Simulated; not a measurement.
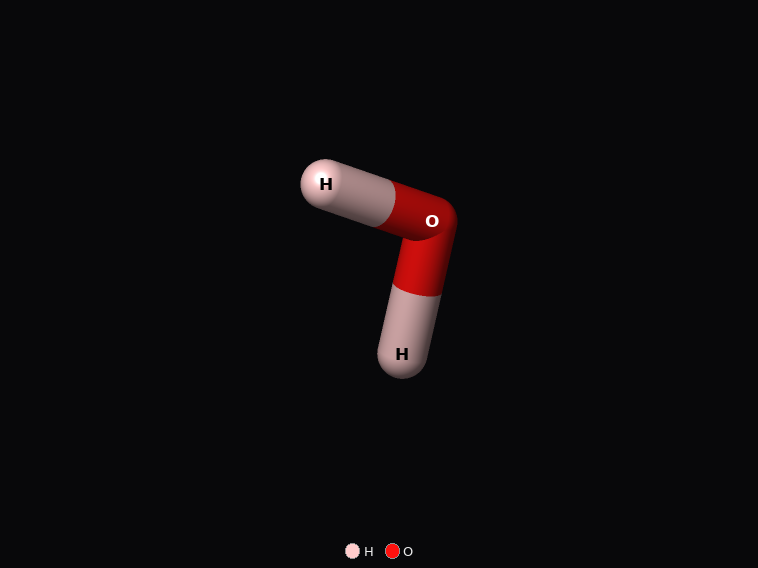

Rendered structure (stick style).

Which formula does it have?

H₂O, 3 atoms: 2 hydrogen and 1 oxygen.

Count the bonded pairs by element.

2 O–H. Sticks follow a distance rule.

What is the point group of this geometry?

C2v.

The parts below concern this one geometry. Atoms keep their numbers from picture to picture. The computed structure is the end point of a PBE0-D4/def2-TZVP optimisation.

### Geometry

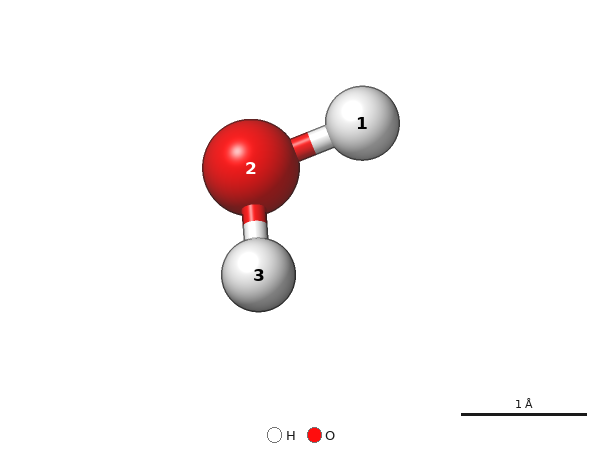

The atoms are numbered.

How are the neighbours of atom 2 arranged?

O2 has 2 neighbours (H1 at 0.96, H3 at 0.96 Å); the arrangement is bent.

### Vibrations

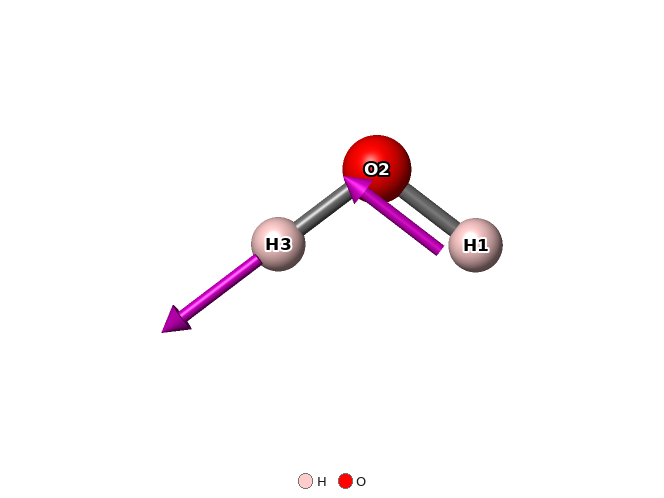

The arrows show one normal mode. Harmonic vibrations computed with RKS PBE0-D4/def2-TZVP at a stationary point of the same level.

Describe the motion.

Mostly out-of-phase stretching of 2 O–H bonds.

Estimate its harmonic wavenumber.

3959 cm⁻¹; it is mode 3 of 3 counted from the lowest.

### Dipole moment

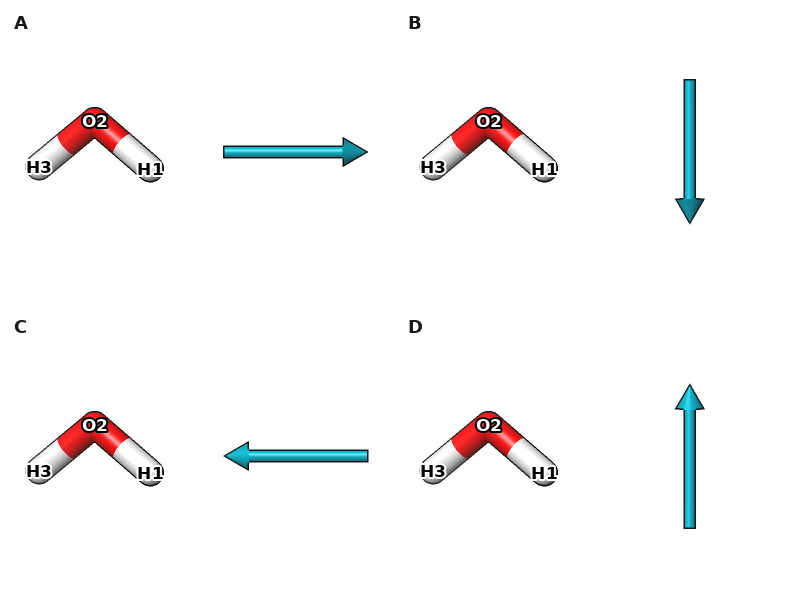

The same molecule four times, each with an arrow. Properties computed with RKS PBE0-D4/def2-TZVP.

Which arrow points along the dipole moment, from the negative to the positive end?

B. The dipole moment is 2.07 D; it points from the side of O2 to the side of H1, H3 (the outermost atoms at the two ends).

### Electronic properties

Level of theory: RKS PBE0-D4/def2-TZVPP.

Give the HOMO–LUMO gap at this level.

9.75 eV.

Estimate the HOMO energy (Kohn–Sham orbital).

−8.90 eV.

Wall-clock times with 3 atoms in the input: PBE0-D4/def2-TZVPP, 0.2 s; PBE0-D4/def2-TZVP relaxation, 0.65 s; PBE0-D4/def2-TZVP vibrational analysis, 0.7 s. They ran on 4 threads of AMD EPYC 7R13. Launch command: `dft run in.yaml --threads 4 --pin off --events-out ev --progress --plain --max-ram 66560MiB --backend cpu`. Each time covers all that its run computed. The hosts were shared, and the program was a development build.
